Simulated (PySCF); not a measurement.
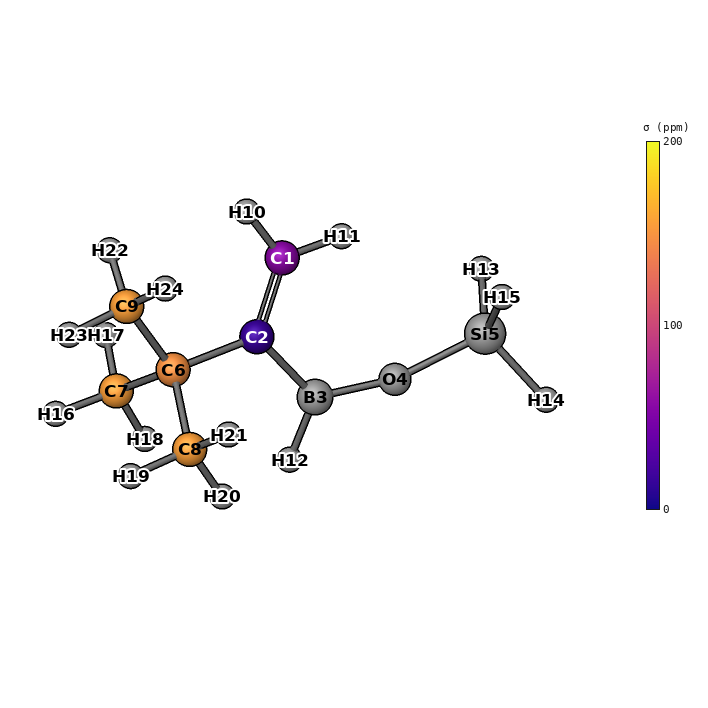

Atoms are coloured by their isotropic NMR shieldings (C only, the others grey). Computed geometry: GFN2-xTB optimisation. No frequency run is at hand to confirm it as a minimum. Method: GIAO PBE0/pcSseg-1 NMR shielding, non-relativistic, gas phase (PySCF 2.14.0).

### Which C atom is the most shielded (lowest chemical shift)?

C9 (156.2 ppm).

### Which C atom is the least shielded (highest chemical shift)?

C2 (17.1 ppm).

### How wide is the range of C shifts?

139.1 ppm.

Give the isotropic NMR shieldings of the C atoms atom by atom.

```tsv
atom	σ (ppm)
C1	56.6
C2	17.1
C6	148.4
C7	155.6
C8	155.7
C9	156.2
```

The geometry is semi-empirical. Around B, Si such bond lengths and angles can be off by a tenth of an ångström or more and by several degrees, and values that hang on the shape move with them.

Run time: the PBE0/pcSseg-1 NMR shielding run behind this (24 atoms in its input) took 1.7 min of wall time on one thread of Arm Neoverse N1, with a peak memory of 1.1 GiB. The host was shared with other jobs.
